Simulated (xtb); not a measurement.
**Run report: C$_{3}$H$_{8}$AlO (charge −1), geometry relaxation (part 1 of 3)**

C$_{3}$H$_{8}$AlO, charge −1, computed with GFN2-xTB (xtb 6.7.1).

The geometry comes from this level: GFN2-xTB.

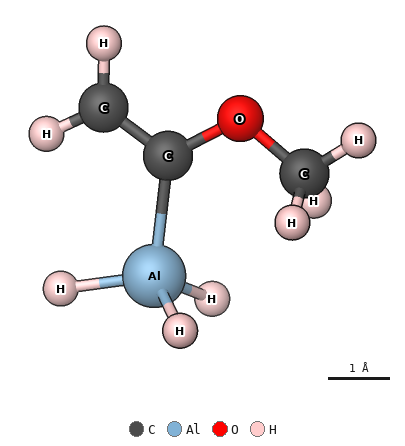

*The starting structure (ball-and-stick view, seen at a tilt). Sticks mark near contacts.*

Bond lengths as drawn: Al–C 2.06 Å, Al–H 1.60 to 1.63 Å, C–C 1.34 Å, C–H 1.08 to 1.10 Å and C–O 1.40 Å.

### Summary

```csv
quantity,value
outcome,converged
electrons treated,30
total energy,−15.832048 hartree
dispersion energy,−0.010858 hartree
basis functions,34
HOMO,−5.21 eV
LUMO,−0.92 eV
zero-point energy,0.087874 hartree
"wavenumbers, lowest and highest",79i and 3070 cm⁻¹
hardware,"1 thread of Intel Xeon @ 2.90GHz (Ice Lake), 64 GiB of memory available, shared host"
peak memory,0.069 GiB
```

### Input file (struc.xyz)
```
13
start
C     -0.28798000     1.01729000     1.77009000
C      0.02158000     0.31972000     0.67357000
Al    -1.33650000     0.25213000    -0.86891000
O      1.27194000    -0.31070000     0.68842000
C      1.50957000    -1.01235000    -0.49695000
H     -1.24335000     1.51834000     1.79953000
H      0.35190000     1.11983000     2.64200000
H     -2.59996000     1.12696000    -0.40808000
H     -0.65877000     0.85981000    -2.21523000
H     -1.75865000    -1.29087000    -1.15388000
H      2.49577000    -1.47811000    -0.41146000
H      1.48850000    -0.33980000    -1.36208000
H      0.74594000    -1.78225000    -0.65702000
```

Launched with:
```bash
xtb -c -1 --ohess vtight --gfn2 -- struc.xyz > out.txt 2> xtb.err
```

### Log
```
* xtb version 6.7.1
   ID    Z sym.   atoms
    1    6 C      1, 2, 5
    2   13 Al     3
    3    8 O      4
    4    1 H      6-13

           -------------------------------------------------
          |                Calculation Setup                |
           -------------------------------------------------

          program call               : xtb -c -1 --ohess vtight --gfn2 -- struc.xyz
          coordinate file            : struc.xyz
          omp threads                :                     1

           -------------------------------------------------
          |                 G F N 2 - x T B                 |
           -------------------------------------------------

      * Hamiltonian:
        H0-scaling (s, p, d)           1.850000    2.230000    2.230000
        zeta-weighting                 0.500000
      * Dispersion:
        s8                             2.700000
        a1                             0.520000
        a2                             5.000000
        s9                             5.000000
      * Repulsion:
        kExp                           1.500000    1.000000
        rExp                           1.000000
      * Coulomb:
        alpha                          2.000000
        third order                    shell-resolved
        anisotropic                    true
        a3                             3.000000
        a5                             4.000000
        cn-shift                       1.200000
        cn-exp                         4.000000
        max-rad                        5.000000

          ...................................................
          :                      SETUP                      :
          :.................................................:
          :  # basis functions                  34          :
          :  # atomic orbitals                  33          :
          :  # shells                           19          :
          :  # electrons                        30          :
          :  max. iterations                   250          :
          :  Hamiltonian                  GFN2-xTB          :
          :  restarted?                      false          :
          :  GBSA solvation                  false          :
          :  PC potential                    false          :
          :  electronic temp.          300.0000000     K    :
          :  accuracy                    1.0000000          :
          :  -> integral cutoff          0.2500000E+02      :
          :  -> integral neglect         0.1000000E-07      :
          :  -> SCF convergence          0.1000000E-05 Eh   :
          :  -> wf. convergence          0.1000000E-03 e    :
          :  Broyden damping             0.4000000          :
          :  net charge                         -1          :
          :  unpaired electrons                  0          :
          ...................................................

 iter      E             dE          RMSdq      gap      omega  full diag
   1    -15.8334344 -0.158334E+02  0.667E+00    3.58       0.0  T
   2    -15.9610131 -0.127579E+00  0.593E+00    4.27       1.0  T
   3    -15.9889279 -0.279149E-01  0.353E+00    4.37       1.0  T
   4    -15.9955897 -0.666179E-02  0.154E+00    4.23       1.0  T
   5    -15.9962448 -0.655041E-03  0.113E+00    4.31       1.0  T
   6    -15.9962621 -0.172718E-04  0.391E-01    4.24       1.0  T
   7    -15.9973500 -0.108794E-02  0.100E-01    4.30       1.0  T
   8    -15.9973838 -0.337606E-04  0.405E-02    4.30       1.0  T
   9    -15.9973839 -0.144165E-06  0.949E-03    4.30       2.9  T
  10    -15.9973843 -0.368567E-06  0.423E-03    4.30       6.6  T
  11    -15.9973844 -0.111672E-06  0.145E-03    4.30      19.1  T
  12    -15.9973844 -0.107122E-07  0.415E-04    4.30      66.9  T
  13    -15.9973844 -0.541133E-09  0.126E-04    4.30     220.2  T

   *** convergence criteria satisfied after 13 iterations ***

         #    Occupation            Energy/Eh            Energy/eV
      -------------------------------------------------------------
         1        2.0000           -0.5391116             -14.6700
       ...           ...                  ...                  ...
         9        2.0000           -0.2971685              -8.0864
        10        2.0000           -0.2918552              -7.9418
        11        2.0000           -0.2891627              -7.8685
        12        2.0000           -0.2119362              -5.7671
        13        2.0000           -0.2089170              -5.6849
        14        2.0000           -0.2024276              -5.5083
        15        2.0000           -0.1916215              -5.2143 (HOMO)
        16                         -0.0336842              -0.9166 (LUMO)
        17                          0.0472060               1.2845
        18                          0.0496698               1.3516
        19                          0.0533582               1.4520
        20                          0.1256393               3.4188
       ...                                ...                  ...
        33                          1.1462174              31.1902
      -------------------------------------------------------------
                  HL-Gap            0.1579373 Eh            4.2977 eV
             Fermi-level           -0.1126529 Eh           -3.0654 eV

 SCC (total)                   0 d,  0 h,  0 min,  0.006 sec
 SCC setup                      ...        0 min,  0.000 sec (  1.035%)
 Dispersion                     ...        0 min,  0.000 sec (  0.742%)
 classical contributions        ...        0 min,  0.000 sec (  0.245%)
 integral evaluation            ...        0 min,  0.001 sec ( 14.088%)
 iterations                     ...        0 min,  0.003 sec ( 52.160%)
 molecular gradient             ...        0 min,  0.002 sec ( 30.756%)
 printout                       ...        0 min,  0.000 sec (  0.850%)

         :::::::::::::::::::::::::::::::::::::::::::::::::::::
         ::                     SUMMARY                     ::
         :::::::::::::::::::::::::::::::::::::::::::::::::::::
         :: total energy             -15.832045656098 Eh    ::
         :: gradient norm              0.000885007443 Eh/a0 ::
         :: HOMO-LUMO gap              4.297692169293 eV    ::
         ::.................................................::
         :: SCC energy               -15.997368437768 Eh    ::
         :: -> isotropic ES            0.146515163634 Eh    ::
         :: -> anisotropic ES          0.012412579119 Eh    ::
         :: -> anisotropic XC          0.003322407907 Eh    ::
         :: -> dispersion             -0.010861389860 Eh    ::
         :: repulsion energy           0.165322781670 Eh    ::
         :: add. restraining           0.000000000000 Eh    ::
         :: total charge              -1.000000000000 e     ::
         :::::::::::::::::::::::::::::::::::::::::::::::::::::

      -----------------------------------------------------------
     |                   =====================                   |
     |                        A N C O P T                        |
     |                   =====================                   |
     |               Approximate Normal Coordinate               |
     |                Rational Function Optimizer                |
      -----------------------------------------------------------
      -----------------------------------------------------------
     |                   =====================                   |
     |                        A N C O P T                        |
     |                   =====================                   |
     |               Approximate Normal Coordinate               |
     |                Rational Function Optimizer                |
      -----------------------------------------------------------

          ...................................................
          :                      SETUP                      :
          :.................................................:
          :   optimization level         verytight          :
          :   max. optcycles                   260          :
          :   ANC micro-cycles                  20          :
          :   degrees of freedom                33          :
          :.................................................:
          :   RF solver                   davidson          :
          :   write xtbopt.log                true          :
          :   linear?                        false          :
          :   energy convergence         0.1000000E-06 Eh   :
          :   grad. convergence          0.2000000E-03 Eh/α :
          :   maxmium RF displ.          1.0000000          :
          :   Hlow (freq-cutoff)         0.1000000E-01      :
          :   Hmax (freq-cutoff)         5.0000000          :
          :   S6 in model hess.         20.0000000          :
          ...................................................

generating ANC from exact Hessian ...
Using Lindh-Hessian (1995)
 Shifting diagonal of input Hessian by    9.6497526608133512E-003
 Lowest  eigenvalues of input Hessian
    0.000000    0.000000    0.000000    0.000000    0.000000    0.000000
    0.010000    0.011956    0.012095    0.012844    0.013616    0.014095
    0.015588    0.017840    0.019053    0.019183    0.032365    0.043386
 Highest eigenvalues
    1.092557    1.105521    1.196542    1.406799    1.510977    1.820600

........................................................................
.............................. CYCLE    1 ..............................
........................................................................

 iter      E             dE          RMSdq      gap      omega  full diag
   1    -15.9973844 -0.159974E+02  0.614E-05    4.30       0.0  T
   2    -15.9973844 -0.306049E-10  0.455E-05    4.30     609.8  T
   3    -15.9973844 -0.254552E-11  0.166E-05    4.30    1672.1  T
     SCC iter.                  ...        0 min,  0.001 sec
     gradient                   ...        0 min,  0.002 sec
 * total energy  :   -15.8320457 Eh     change       -0.9623591E-10 Eh
   gradient norm :     0.0008850 Eh/α   predicted     0.0000000E+00 (-100.00%)
   displ. norm   :     0.0254153 α      lambda       -0.5866429E-05
   maximum displ.:     0.0174153 α      in ANC's #9, #5, #2, ...

........................................................................
.............................. CYCLE    2 ..............................
........................................................................

 iter      E             dE          RMSdq      gap      omega  full diag
   1    -15.9973984 -0.159974E+02  0.134E-01    4.30       0.0  T
   2    -15.9974031 -0.470540E-05  0.895E-02    4.30       1.0  T
   3    -15.9974031 -0.983771E-08  0.382E-02    4.30       1.0  T
   4    -15.9974029  0.260342E-06  0.621E-03    4.30       4.5  T
   5    -15.9974033 -0.386204E-06  0.198E-03    4.30      14.0  T
   6    -15.9974033 -0.138709E-07  0.932E-04    4.30      29.8  T
   7    -15.9974033 -0.244174E-09  0.402E-04    4.30      69.0  T
     SCC iter.                  ...        0 min,  0.002 sec
     gradient                   ...        0 min,  0.002 sec
 * total energy  :   -15.8320414 Eh     change        0.4209110E-05 Eh
   gradient norm :     0.0009864 Eh/α   predicted    -0.2932471E-05 (-169.67%)
   displ. norm   :     0.0170854 α      lambda       -0.8439472E-05
   maximum displ.:     0.0130652 α      in ANC's #9, #5, #2, ...

........................................................................
.............................. CYCLE    3 ..............................
........................................................................

 iter      E             dE          RMSdq      gap      omega  full diag
   1    -15.9973993 -0.159974E+02  0.914E-02    4.30       0.0  T
   2    -15.9974016 -0.233262E-05  0.604E-02    4.30       1.0  T
   3    -15.9974015  0.660042E-07  0.269E-02    4.30       1.0  T
   4    -15.9974012  0.354496E-06  0.683E-03    4.30       4.1  T
   5    -15.9974017 -0.500155E-06  0.161E-03    4.30      17.2  T
   6    -15.9974017 -0.674678E-08  0.803E-04    4.30      34.6  T
   7    -15.9974017 -0.179652E-09  0.369E-04    4.30      75.2  T
     SCC iter.                  ...        0 min,  0.002 sec
     gradient                   ...        0 min,  0.002 sec
 * total energy  :   -15.8320480 Eh     change       -0.6522467E-05 Eh
   gradient norm :     0.0001699 Eh/α   predicted    -0.4221330E-05 ( -35.28%)
   displ. norm   :     0.0048805 α      lambda       -0.2940373E-06
   maximum displ.:     0.0031183 α      in ANC's #11, #7, #9, ...

........................................................................
.............................. CYCLE    4 ..............................
........................................................................
```

Timing: the xtb run behind this (13 atoms in its input) took 0.43 s (wall time) on one thread of Intel Xeon Platinum 8375C (Ice Lake). The machine was shared with other jobs.
